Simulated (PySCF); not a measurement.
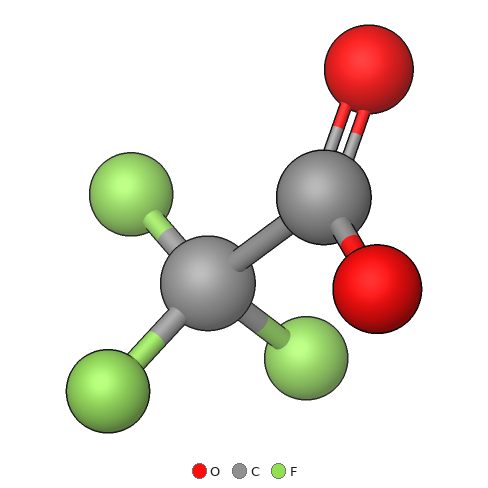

Charge −1, singlet. Geometry: a frame of a GFN2-xTB molecular-dynamics simulation, not a minimum. Properties computed with PBE0/pcSseg-1, gas phase (PySCF 2.14.0).

### Give the HOMO energy (Kohn–Sham orbital) at this level.

−1.68 eV.

Run time: the PBE0/pcSseg-1 NMR shielding run behind this (7 atoms in its input) took 17 s (wall time) on one thread (processor not recorded).
